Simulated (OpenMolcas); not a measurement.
# HF/ANO-RCC-VDZP (DKH3, RICD fitting) run of WCl4O (SMILES [O]=[W]([Cl])([Cl])([Cl])[Cl])

Aim: the vertical ionisation energy of WCl4O at HF/ANO-RCC-VDZP (DKH3, RICD fitting), from 2 runs. 

The calculation is run with OpenMolcas 26.06.

### 1 The structure to begin with

WCl4O: 6 atoms, total charge 0, spin state singlet. As SMILES, `[O]=[W]([Cl])([Cl])([Cl])[Cl]`. Geometry: a GFN2-xTB relaxation, a rough one for these elements and not checked as a minimum.

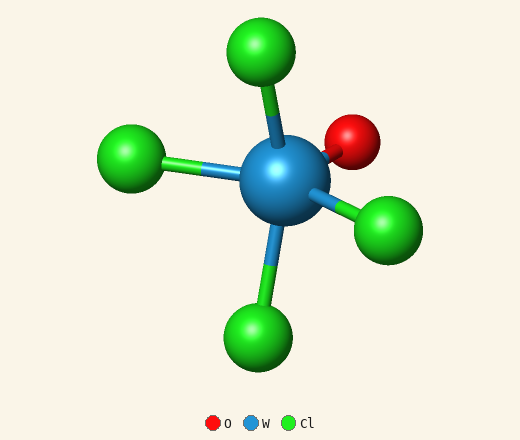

Viewed from a chosen angle; oxygen red, tungsten blue, chlorine green.

### 2 The energy at HF/ANO-RCC-VDZP (DKH3, RICD fitting)

File job.inp:

```
&GATEWAY
Coord
6
bohr
O     -3.33357137    -0.34483722    -0.67655975
W     -0.25450831    -0.02630499    -0.05147614
Cl     0.70430093    -3.08053704     2.79099321
Cl     1.78152041    -2.49326685    -2.89842414
Cl     1.10516853     3.26714750    -2.42381942
Cl    -0.00291018     2.67781751     3.25928624
Basis=ANO-RCC-VDZP
Group=NoSym
RICD
&SEWARD
Relativistic=R03O02
Expert
&SCF
PrOrbitals=1 1
```

Launch:

```console
$ export MOLCAS_MEM=1860
$ pymolcas job.inp > job.log
```

The log of the run, shortened:

```text
--- Start Module: gateway ---
[...]
--- Stop Module: gateway /rc=_RC_ALL_IS_WELL_ ---
[...]
--- Start Module: seward ---
[...]
 ###    WARNING:  EXPERT option is ON!                                       ###
 ###############################################################################
               SEWARD will generate:
[...]
      Basis functions          154
--- Stop Module: seward /rc=_RC_ALL_IS_WELL_ ---
[...]
--- Start Module: scf ---
[...]
       Convergence after  16 Iterations
[...]
::    Total SCF energy                             -18060.3040395667
[...]
      Total spin, S                                     0.0000000000
[...]
      Total electronic charge=  150.000000
      Total            charge=   -0.000000
[...]
      Dipole Moment (debye):
      Origin of the operator (angstrom)=    0.0395    0.0041    0.0080
                   X=  8.3843E-01               Y=  8.7951E-02               Z=  1.6989E-01           Total=  8.5998E-01
      Quadrupole Moment (debye*angstrom):
[...]
--- Stop Module: scf /rc=_RC_ALL_IS_WELL_ ---
[...]
```

Run time: 95 s. Hardware: 1 thread of Arm Neoverse V1, shared host; peak memory 0.6 GiB.

### 3 The doublet cation at the same level

File job.inp:

```
>>> EXPORT MOLCAS_PRINT=2

&GATEWAY
  Coord
  6
  bohr
  O     -3.33357137    -0.34483722    -0.67655975
  W     -0.25450831    -0.02630499    -0.05147614
  Cl     0.70430093    -3.08053704     2.79099321
  Cl     1.78152041    -2.49326685    -2.89842414
  Cl     1.10516853     3.26714750    -2.42381942
  Cl    -0.00291018     2.67781751     3.25928624
  Basis
  ANO-RCC-VDZP
  Group
  NoSym
  RICD

&SEWARD
  Relativistic
  R03O02
  Expert

&SCF
  UHF
  Charge
  1
  Spin
  2
  PrOrbitals
  1 1
```

Launch:

```console
$ export MOLCAS_MEM=1860
$ pymolcas job.inp > job.log
```

The log of the run, shortened:

```text
--- Start Module: gateway ---
[...]
--- Stop Module: gateway /rc=_RC_ALL_IS_WELL_ ---
[...]
--- Start Module: seward ---
[...]
 ###    WARNING:  EXPERT option is ON!                                       ###
 ###############################################################################
               SEWARD will generate:
[...]
      Basis functions          154
--- Stop Module: seward /rc=_RC_ALL_IS_WELL_ ---
[...]
--- Start Module: scf ---
[...]
       Convergence after  40 Iterations
[...]
::    Total SCF energy                             -18059.8821558622
[...]
      Total spin, S                                     0.5449462298
[...]
      Total electronic charge=  149.000000
      Total            charge=    1.000000
[...]
      Dipole Moment (debye):
      Origin of the operator (angstrom)=    0.0395    0.0041    0.0080
                   X=  2.0948E+00               Y=  2.1835E-01               Z=  4.2617E-01           Total=  2.1488E+00
      Center of Charge (angstrom)
[...]
--- Stop Module: scf /rc=_RC_ALL_IS_WELL_ ---
[...]
```

It took 3.3 min on 1 thread of Arm Neoverse V1, shared host; peak memory 0.6 GiB.

### 4 Summary of results

At HF/ANO-RCC-VDZP (DKH3, RICD fitting):

| quantity | value |
| --- | --- |
| singlet WCl4O: total energy | -18060.30404 Eh |
| singlet WCl4O: dipole moment | 0.86 D |
| singlet WCl4O: HOMO energy | -12.24 eV |
| singlet WCl4O: LUMO energy | -2.27 eV |
| singlet WCl4O: HOMO–LUMO gap | 9.97 eV |
| doublet cation: total energy | -18059.88216 Eh |
| doublet cation: HOMO energy (highest over α and β) | -15.97 eV |
| doublet cation: LUMO energy (lowest over α and β) | -10.72 eV |
| doublet cation: ⟨S²⟩ | 0.842 |
| vertical ionisation energy (to the doublet cation) | 11.480 eV |

The vertical ionisation energy comes to 11.48 eV (265 kcal/mol). −ε(HOMO) before ionisation, 12.24 eV, is 0.76 eV above this ionisation energy.
